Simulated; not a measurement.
**Nudged elastic band, with input and output: SiH$_{2}$ClF**

The run: nudged elastic band of SiH$_{2}$ClF. Method and program: RKS BLYP-D4/def2-SVP.

One setting was made poor on purpose. It belongs to a series of runs on one base structure; here: band between the two ends. Figures and captions count atoms from 1; the log counts them from 0 in places.

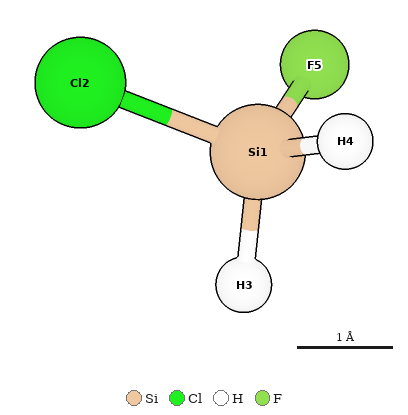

Fig. 1: The input geometry (ball-and-stick view, seen at a tilt; atoms are numbered from 1 in the order of the input). Bond lengths as drawn: Cl–Si 2.08 Å, F–Si 1.63 Å and H–Si 1.49 Å.

## Input file
```yaml
crystal:
  periodic: [false, false, false]
  atoms:
    - { symbol: Si, position_ang: [0.299901, 0.019022, 0.094234] }
    - { symbol: Cl, position_ang: [0.671769, -0.000298, 2.136021] }
    - { symbol: H, position_ang: [1.598782, -0.025191, -0.637627] }
    - { symbol: H, position_ang: [-0.523562, 1.216352, -0.24083] }
    - { symbol: F, position_ang: [-0.55629, -1.315884, -0.297097] }
basis:
  gaussian: { orbitals: def2-SVP }
hamiltonian:
  xc: blyp
  dispersion: d4
neb:
  order_check: false
  images: 7
  f_tol: 0.5
  max_iterations: 60
  final_atoms:
    - { symbol: Si, position_ang: [-0.32510408, 0.1926788, -0.83590877] }
    - { symbol: Cl, position_ang: [1.46972896, 0.20102613, 1.41350671] }
    - { symbol: H, position_ang: [2.48623415, -0.29896984, 0.76862392] }
    - { symbol: H, position_ang: [-1.13945422, 1.07572522, 0.16208053] }
    - { symbol: F, position_ang: [-1.00080481, -1.27645932, -0.45360139] }
  initial_path:
    images:
      - { positions_ang: [[0.299901, 0.019022, 0.094234], [0.671769, -0.000298, 2.136021], [1.598782, -0.025191, -0.637627], [-0.523562, 1.216352, -0.24083], [-0.55629, -1.315884, -0.297097]] }
      - { positions_ang: [[0.22490942, 0.01416586, 0.07068862], [0.82172592, 0.00014532, 2.0901197], [1.61305031, -0.01847475, -0.44883418], [-0.56500559, 1.20978088, -0.30217267], [-0.60408006, -1.3116163, -0.35510047]] }
      - { positions_ang: [[0.14991783, 0.00930972, 0.04714323], [0.97168284, 0.00058864, 2.04421841], [1.62731863, -0.01175851, -0.26004136], [-0.60644918, 1.20320976, -0.36351535], [-0.65187012, -1.3073486, -0.41310393]] }
      - { positions_ang: [[0.07492625, 0.00445358, 0.02359785], [1.12163976, 0.00103195, 1.99831711], [1.64158694, -0.00504226, -0.07124853], [-0.64789277, 1.19663864, -0.42485802], [-0.69966018, -1.30308091, -0.4711074]] }
      - { positions_ang: [[-6.534e-05, -0.00040256, 5.246e-05], [1.27159668, 0.00147527, 1.95241581], [1.65585525, 0.00167398, 0.11754429], [-0.68933636, 1.19006752, -0.4862007], [-0.74745023, -1.29881321, -0.52911086]] }
      - { positions_ang: [[-0.08132502, 0.04786778, -0.20893784], [1.32112975, 0.05136299, 1.81768854], [1.86344998, -0.07348697, 0.2803142], [-0.80186583, 1.16148194, -0.32413039], [-0.81078888, -1.29322474, -0.5102335]] }
      - { positions_ang: [[-0.16258471, 0.09613812, -0.41792815], [1.37066282, 0.1012507, 1.68296126], [2.0710447, -0.14864793, 0.4430841], [-0.91439529, 1.13289637, -0.16206009], [-0.87412752, -1.28763626, -0.49135613]] }
      - { positions_ang: [[-0.24384439, 0.14440846, -0.62691846], [1.42019589, 0.15113841, 1.54823398], [2.27863942, -0.22380888, 0.60585401], [-1.02692475, 1.1043108, 1.022e-05], [-0.93746617, -1.28204779, -0.47247876]] }
      - { positions_ang: [[-0.32510408, 0.1926788, -0.83590877], [1.46972896, 0.20102613, 1.41350671], [2.48623415, -0.29896984, 0.76862392], [-1.13945422, 1.07572522, 0.16208053], [-1.00080481, -1.27645932, -0.45360139]] }
```

Run on 1 thread of Arm Neoverse V2, 24 GiB of memory available, shared host.

Run as:
```bash
dft run input.yaml --threads 1 --pin off --max-ram 2048MiB --backend cpu --events-out ev --progress --plain --runs-dir out
```

## Log
```
Engine: dft, aarch64-unknown-linux-gnu
Functional definition: BLYP
  parameter beta = 0.0042
  parameter a = 0.04918
  parameter b = 0.132
  parameter c = 0.2533
  parameter d = 0.349
  exchange = b88_x(beta = beta)
  correlation = lyp_c(a = a, b = b, c = c, d = d)
655 factors; their error is unknown
mean field evaluation 1: about -23141.3590 eV, gradient 3.3e1 eV
mean field evaluation 2: about -23135.3274 eV, gradient 7.2e1 eV
mean field evaluation 4: about -23143.2223 eV, gradient 1.8e0 eV
mean field evaluation 8: about -23143.2304 eV, gradient 2.7e-2 eV
mean field evaluation 16: about -23143.1785 eV, gradient 3.1e-5 eV
mean field -23143.17847737 eV, -850.4961220335 hartree, gradient 3.1e-5 eV, S^2 0.000000; 0 other end points of the search recorded, 0 dependent functions left out
the calculation of the forces begins
reference -23143.17874211 eV, -850.4961317624 hartree; 21, 21 occupied and 39, 39 virtual orbitals, 655 factors
655 factors; their error is unknown
mean field evaluation 32: about -23140.5712 eV, gradient 1.4e-5 eV
mean field -23140.57119616 eV, -850.4003062165 hartree, gradient 1.4e-5 eV, S^2 0.000000; 0 other end points of the search recorded, 0 dependent functions left out
the calculation of the forces begins
reference -23140.57148913 eV, -850.4003169829 hartree; 21, 21 occupied and 39, 39 virtual orbitals, 655 factors
NEB end point (image 0): max|allowed force component| = 1.433e-2 eV/Å (the criterion of neb.relax_end_points is 1.000e-1)
NEB end point (image 8): max|allowed force component| = 1.925e-2 eV/Å (the criterion of neb.relax_end_points is 1.000e-1)
655 factors; their error is unknown
mean field -23143.02305509 eV, -850.4904103700 hartree, gradient 2.8e-5 eV, S^2 0.000000; 0 other end points of the search recorded, 0 dependent functions left out
the calculation of the forces begins
reference -23143.02331998 eV, -850.4904201046 hartree; 21, 21 occupied and 39, 39 virtual orbitals, 655 factors
655 factors; their error is unknown
mean field evaluation 64: about -23142.5222 eV, gradient 3.1e-5 eV
mean field -23142.52215266 eV, -850.4720025453 hartree, gradient 3.1e-5 eV, S^2 0.000000; 0 other end points of the search recorded, 0 dependent functions left out
the calculation of the forces begins
reference -23142.52241892 eV, -850.4720123301 hartree; 21, 21 occupied and 39, 39 virtual orbitals, 655 factors
655 factors; their error is unknown
mean field -23141.62843352 eV, -850.4391589726 hartree, gradient 4.1e-5 eV, S^2 0.000000; 0 other end points of the search recorded, 0 dependent functions left out
the calculation of the forces begins
reference -23141.62869829 eV, -850.4391687028 hartree; 21, 21 occupied and 39, 39 virtual orbitals, 655 factors
655 factors; their error is unknown
mean field evaluation 96: about -23140.3750 eV, gradient 7.0e-5 eV
mean field -23140.37495204 eV, -850.3930943780 hartree, gradient 7.0e-5 eV, S^2 0.000000; 0 other end points of the search recorded, 0 dependent functions left out
the calculation of the forces begins
reference -23140.37521843 eV, -850.3931041676 hartree; 21, 21 occupied and 39, 39 virtual orbitals, 655 factors
655 factors; their error is unknown
mean field -23138.89519536 eV, -850.3387143229 hartree, gradient 5.1e-5 eV, S^2 0.000000; 0 other end points of the search recorded, 0 dependent functions left out
the calculation of the forces begins
reference -23138.89546453 eV, -850.3387242150 hartree; 21, 21 occupied and 39, 39 virtual orbitals, 655 factors
655 factors; their error is unknown
mean field -23138.95614458 eV, -850.3409541654 hartree, gradient 2.2e-5 eV, S^2 0.000000; 0 other end points of the search recorded, 0 dependent functions left out
the calculation of the forces begins
reference -23138.95641732 eV, -850.3409641886 hartree; 21, 21 occupied and 39, 39 virtual orbitals, 655 factors
655 factors; their error is unknown
mean field evaluation 128: about -23138.0169 eV, gradient 3.4e1 eV
mean field -23140.05025293 eV, -850.3811619059 hartree, gradient 4.6e-5 eV, S^2 0.000000; 0 other end points of the search recorded, 0 dependent functions left out
the calculation of the forces begins
reference -23140.05053885 eV, -850.3811724132 hartree; 21, 21 occupied and 39, 39 virtual orbitals, 655 factors
NEB iter   1: max|band force component| = 7.573e0 eV/Å  barrier→ = 4.2745 eV  barrier← = 1.6626 eV  Δτ_max = 0.1980 Å  (218 SCF iters)
these checks for a lower state are left out or cut short: starts, cluster_reference, orbital_swaps, neighbouring_geometries, increment
655 factors; their error is unknown
[...]
NEB iter   2: max|band force component| = 3.847e0 eV/Å  barrier→ = 3.1233 eV  barrier← = 0.5114 eV  Δτ_max = 0.1975 Å  (213 SCF iters)
NEB iter   3: max|band force component| = 2.568e0 eV/Å  barrier→ = 3.2012 eV  barrier← = 0.5893 eV  Δτ_max = 0.1880 Å  (210 SCF iters)
NEB iter   4: max|band force component| = 1.472e0 eV/Å  barrier→ = 2.8324 eV  barrier← = 0.2205 eV  Δτ_max = 0.0858 Å  (214 SCF iters)
NEB iter   5: max|band force component| = 1.211e0 eV/Å  barrier→ = 2.7946 eV  barrier← = 0.1827 eV  Δτ_max = 0.0431 Å  (189 SCF iters)
[...]
the calculation of the forces begins
reference -23140.40324911 eV, -850.3941342759 hartree; 21, 21 occupied and 39, 39 virtual orbitals, 655 factors
these checks for a lower state are left out or cut short: starts, cluster_reference, orbital_swaps, neighbouring_geometries, increment
655 factors; their error is unknown
mean field evaluation 384: about -23140.4657 eV, gradient 2.1e-5 eV
mean field -23140.46567893 eV, -850.3964285298 hartree, gradient 2.7e-5 eV, S^2 0.000000; 0 other end points of the search recorded, 0 dependent functions left out
the calculation of the forces begins
reference -23140.46595698 eV, -850.3964387478 hartree; 21, 21 occupied and 39, 39 virtual orbitals, 655 factors
these checks for a lower state are left out or cut short: starts, cluster_reference, orbital_swaps, neighbouring_geometries, increment
655 factors; their error is unknown
mean field -23140.50376143 eV, -850.3978280359 hartree, gradient 6.6e-6 eV, S^2 0.000000; 0 other end points of the search recorded, 0 dependent functions left out
the calculation of the forces begins
reference -23140.50404956 eV, -850.3978386244 hartree; 21, 21 occupied and 39, 39 virtual orbitals, 655 factors
these checks for a lower state are left out or cut short: starts, cluster_reference, orbital_swaps, neighbouring_geometries, increment
655 factors; their error is unknown
mean field -23140.54966017 eV, -850.3995147833 hartree, gradient 5.7e-6 eV, S^2 0.000000; 0 other end points of the search recorded, 0 dependent functions left out
the calculation of the forces begins
reference -23140.54995244 eV, -850.3995255242 hartree; 21, 21 occupied and 39, 39 virtual orbitals, 655 factors
655 factors; their error is unknown
mean field evaluation 416: about -23142.9519 eV, gradient 7.0e-4 eV
mean field -23142.95194981 eV, -850.4877972993 hartree, gradient 9.8e-6 eV, S^2 0.000000; 1 other end points of the search recorded, 0 dependent functions left out
the calculation of the forces begins
reference -23142.95221456 eV, -850.4878070287 hartree; 21, 21 occupied and 39, 39 virtual orbitals, 655 factors
655 factors; their error is unknown
mean field -23142.12159742 eV, -850.4572824118 hartree, gradient 1.2e-5 eV, S^2 0.000000; 1 other end points of the search recorded, 0 dependent functions left out
the calculation of the forces begins
reference -23142.12185984 eV, -850.4572920557 hartree; 21, 21 occupied and 39, 39 virtual orbitals, 655 factors
655 factors; their error is unknown
mean field evaluation 448: about -23140.9081 eV, gradient 8.1e-3 eV
mean field -23140.90807108 eV, -850.4126861413 hartree, gradient 1.3e-5 eV, S^2 0.000000; 1 other end points of the search recorded, 0 dependent functions left out
the calculation of the forces begins
reference -23140.90833234 eV, -850.4126957424 hartree; 21, 21 occupied and 39, 39 virtual orbitals, 655 factors
655 factors; their error is unknown
mean field -23140.46567893 eV, -850.3964285298 hartree, gradient 2.6e-5 eV, S^2 0.000000; 1 other end points of the search recorded, 0 dependent functions left out
the calculation of the forces begins
reference -23140.46595698 eV, -850.3964387478 hartree; 21, 21 occupied and 39, 39 virtual orbitals, 655 factors
655 factors; their error is unknown
mean field evaluation 480: about -23140.5037 eV, gradient 8.5e-2 eV
mean field -23140.50376143 eV, -850.3978280359 hartree, gradient 6.5e-6 eV, S^2 0.000000; 1 other end points of the search recorded, 0 dependent functions left out
the calculation of the forces begins
reference -23140.50404956 eV, -850.3978386244 hartree; 21, 21 occupied and 39, 39 virtual orbitals, 655 factors
655 factors; their error is unknown
mean field -23140.54966017 eV, -850.3995147833 hartree, gradient 5.6e-6 eV, S^2 0.000000; 1 other end points of the search recorded, 0 dependent functions left out
the calculation of the forces begins
reference -23140.54995244 eV, -850.3995255242 hartree; 21, 21 occupied and 39, 39 virtual orbitals, 655 factors
655 factors; their error is unknown
mean field evaluation 512: about -23140.4379 eV, gradient 2.1e0 eV
mean field -23140.40298182 eV, -850.3941244532 hartree, gradient 1.6e-5 eV, S^2 0.000000; 1 other end points of the search recorded, 0 dependent functions left out
the calculation of the forces begins
reference -23140.40324911 eV, -850.3941342759 hartree; 21, 21 occupied and 39, 39 virtual orbitals, 655 factors
NEB iter   6: max|band force component| = 4.244e-1 eV/Å  barrier→ = 2.7683 eV  barrier← = 0.1565 eV  CI = image 4  Δτ_max = 0.0000 Å  (367 SCF iters)
```

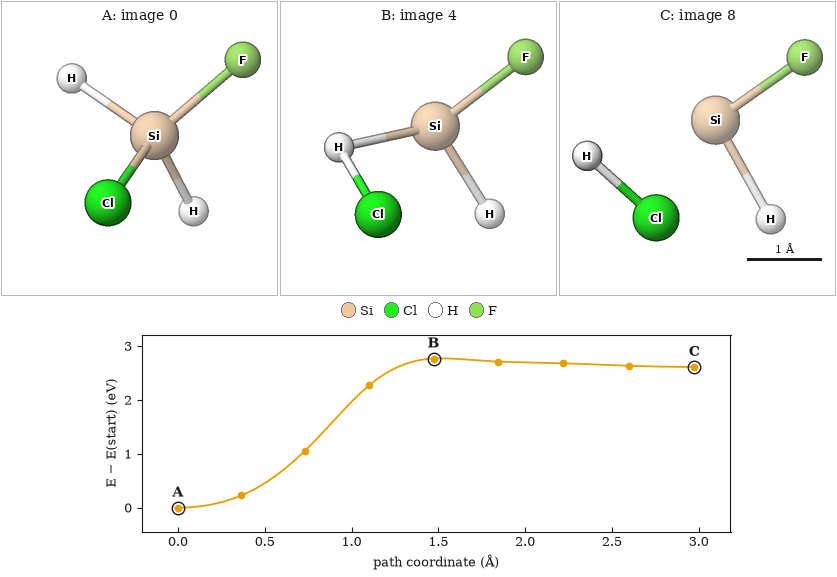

Fig. 2: Images of the last band (counted from 0; ball-and-stick, seen at a tilt) above the energy along the path; the line is a cubic interpolation that uses the forces. The highest image is number 4, 2.768 eV above the start and 0.156 eV above the end (the climbing image); the end lies 2.612 eV above the start. The path is 2.97 Å long. The band converged in 6 iterations.

```
Total energy: -23140.60267124 eV, -850.4014629043 hartree
Atom 0 at     0.181995     0.009419    -0.503800 Å, force    -0.091369    -0.073521    -0.104878 eV/Å
Atom 1 at     1.257142     0.059739     1.842094 Å, force     0.018470     0.056655     0.403216 eV/Å
Atom 2 at     1.646803    -0.039493     0.366520 Å, force    -0.060787    -0.085690    -0.296639 eV/Å
Atom 3 at    -0.769653     1.155843    -0.227075 Å, force     0.003395     0.111508     0.021025 eV/Å
Atom 4 at    -0.825687    -1.291507    -0.423039 Å, force     0.130290    -0.008952    -0.022723 eV/Å
Dipole moment:     0.096579     0.185480    -0.238599 e Å
this run last wrote the band of iteration 6 to [file]
```

## The last band as extended XYZ (Å, eV, eV/Å)
```
5
Properties=species:S:1:pos:R:3:forces:R:3 image=0 energy=-23143.37075
Si    0.2999    0.0190    0.0942   -0.0040  -0.0028  -0.0143
Cl    0.6718   -0.0003    2.1360    0.0028   0.0037   0.0083
H     1.5988   -0.0252   -0.6376   -0.0035  -0.0022   0.0040
H    -0.5236    1.2164   -0.2408    0.0015   0.0016   0.0047
F    -0.5563   -1.3159   -0.2971    0.0033  -0.0004  -0.0026
5
Properties=species:S:1:pos:R:3:forces:R:3 image=1 energy=-23143.14348
Si    0.2571    0.0180    0.0525    0.1635  -0.0064   0.4455
Cl    0.8420    0.0228    2.0516   -0.5503  -0.0552   0.4153
H     1.6677   -0.0440   -0.3960   -0.1543   0.0077  -0.9758
H    -0.6301    1.1760   -0.2739    0.2549   0.0651  -0.0177
F    -0.6461   -1.2788   -0.3796    0.2862  -0.0111   0.1327
5
Properties=species:S:1:pos:R:3:forces:R:3 image=2 energy=-23142.31222
Si    0.2295    0.0103   -0.0644    0.1336  -0.0586   1.5853
Cl    0.9842    0.0376    1.9459   -1.1017  -0.0528   0.8604
H     1.7076   -0.0407   -0.1263    0.0107  -0.0926  -2.2543
H    -0.7001    1.1643   -0.2756    0.3659   0.0756  -0.2242
F    -0.7306   -1.2775   -0.4249    0.5916   0.1284   0.0328
5
Properties=species:S:1:pos:R:3:forces:R:3 image=3 energy=-23141.09978
Si    0.2145    0.0080   -0.2756    0.0466  -0.1255   1.4701
Cl    1.1118    0.0483    1.8879   -0.8671   0.0154   0.7309
H     1.6909   -0.0370    0.1295    0.0910  -0.1349  -1.9225
H    -0.7390    1.1649   -0.2520    0.2287   0.1338  -0.2091
F    -0.7876   -1.2901   -0.4351    0.5008   0.1112  -0.0694
5
Properties=species:S:1:pos:R:3:forces:R:3 image=4 energy=-23140.60240
Si    0.1820    0.0094   -0.5038   -0.0914  -0.0735  -0.1049
Cl    1.2571    0.0597    1.8421    0.0185   0.0567   0.4032
H     1.6468   -0.0395    0.3665   -0.0608  -0.0857  -0.2966
H    -0.7697    1.1558   -0.2271    0.0034   0.1115   0.0210
F    -0.8257   -1.2915   -0.4230    0.1303  -0.0090  -0.0227
5
Properties=species:S:1:pos:R:3:forces:R:3 image=5 energy=-23140.65927
Si    0.0471    0.0306   -0.6867    0.1708  -0.1359  -0.1730
Cl    1.4578    0.0896    1.8218    0.0892  -0.0004   0.0296
H     1.7744   -0.0642    0.5133   -0.0034   0.0049   0.0726
H    -0.8721    1.1223   -0.1536   -0.1877   0.2236   0.0829
F    -0.9166   -1.2843   -0.4401   -0.0689  -0.0922  -0.0121
5
Properties=species:S:1:pos:R:3:forces:R:3 image=6 energy=-23140.69033
Si   -0.0906    0.0608   -0.7503   -0.1117   0.0248   0.0083
Cl    1.5215    0.0743    1.7565    0.0030  -0.0013  -0.0180
H     2.0805   -0.0863    0.5800    0.0668  -0.0019   0.0515
H    -1.0121    1.1306   -0.0862    0.0330  -0.0615  -0.0343
F    -1.0086   -1.2855   -0.4453    0.0088   0.0400  -0.0074
5
Properties=species:S:1:pos:R:3:forces:R:3 image=7 energy=-23140.73668
Si   -0.2185    0.1103   -0.7905    0.0531   0.0401  -0.0790
Cl    1.4750    0.0741    1.5910   -0.0110   0.0029  -0.0522
H     2.3657   -0.1274    0.6618    0.0729  -0.0143   0.0609
H    -1.0745    1.1128    0.0313   -0.0632   0.0224   0.0404
F    -1.0571   -1.2758   -0.4388   -0.0518  -0.0511   0.0299
5
Properties=species:S:1:pos:R:3:forces:R:3 image=8 energy=-23140.75887
Si   -0.3251    0.1927   -0.8359    0.0016   0.0192  -0.0003
Cl    1.4697    0.2010    1.4135    0.0067   0.0005  -0.0026
H     2.4862   -0.2990    0.7686   -0.0026  -0.0009   0.0044
H    -1.1395    1.0757    0.1621    0.0009  -0.0058  -0.0047
F    -1.0008   -1.2765   -0.4536   -0.0066  -0.0130   0.0032
```

## Key numbers

- outcome: converged
- highest image above the start: 2.768 eV
- highest image above the end: 0.157 eV
- wall time: 49 s
- peak memory: 0.1 GiB

A deliberately poor setting: loose force. Whether the highest image is a saddle point, and of what order, was not checked.
